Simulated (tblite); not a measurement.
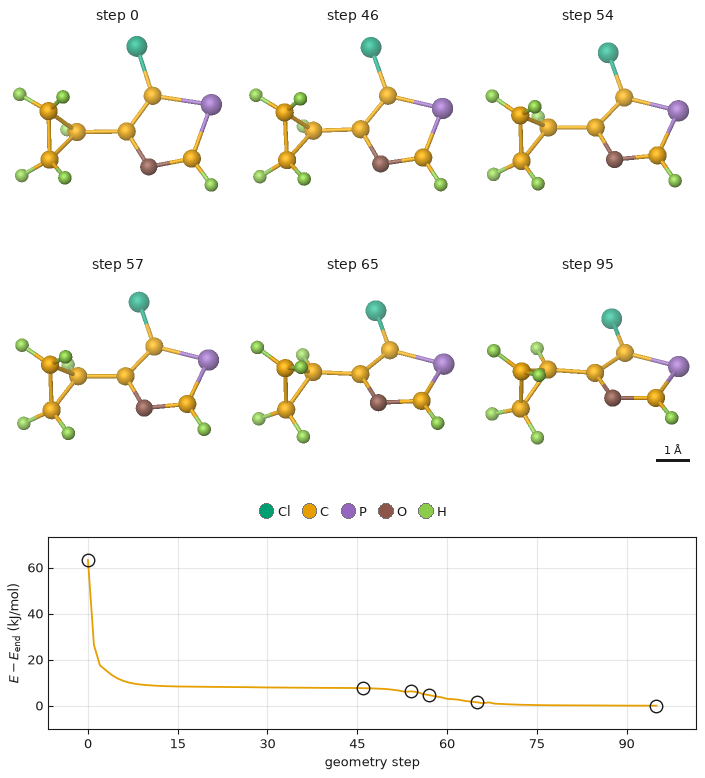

Frames of a relaxation of C6H6ClOP, marked on the history of the run. The picture is a ball-and-stick view, seen from a free direction.

These are results of GFN2-xTB geometry optimisation, gas phase in tblite, not measurements. 

Describe the path.

Answer. The largest move after the best rigid fit is that of the Cl atom, 1.43 Å. By element the largest moves are Cl 1.43 Å, H 1.03 Å, O 0.78 Å, P 0.57 Å, C 0.56 Å. Near-neighbour distances that change, for instance: C–P 1.831 → 1.707 Å, C–P 1.873 → 1.776 Å, C–C 1.556 → 1.467 Å, C–O 1.369 → 1.338 Å. Among the angles between lasting bonds that change: Cl–C–P 118.4° → 124.5°, C–C–C 123.7° → 128.1°, C–P–C 82.0° → 86.1°. Among other motions, torsion angles change about C–C by about 65°. The energy falls by 63.3 kJ/mol in 95 geometry steps. From step 0 to 46: an H atom moves most (0.19 Å), energy −55.7 kJ/mol. From step 46 to 54: the Cl atom moves most (0.43 Å), energy −1.38 kJ/mol. From step 54 to 57: the Cl atom moves most (0.07 Å), energy −1.62 kJ/mol. From step 57 to 65: the Cl atom moves most (0.49 Å), energy −3.13 kJ/mol. From step 65 to 95: the Cl atom moves most (0.36 Å), energy −1.47 kJ/mol.

```tsv
step	E − E(0), kJ/mol
0	0.00
1	-36.92
2	-45.73
3	-47.90
4	-49.98
5	-51.51
6	-52.57
7	-53.33
8	-53.81
9	-54.14
10	-54.36
14	-54.86
19	-55.04
23	-55.14
28	-55.27
32	-55.38
37	-55.48
41	-55.54
46	-55.66
50	-56.08
55	-57.32
59	-59.59
64	-61.48
68	-62.42
73	-62.90
77	-63.07
82	-63.15
86	-63.18
91	-63.24
95	-63.26
```
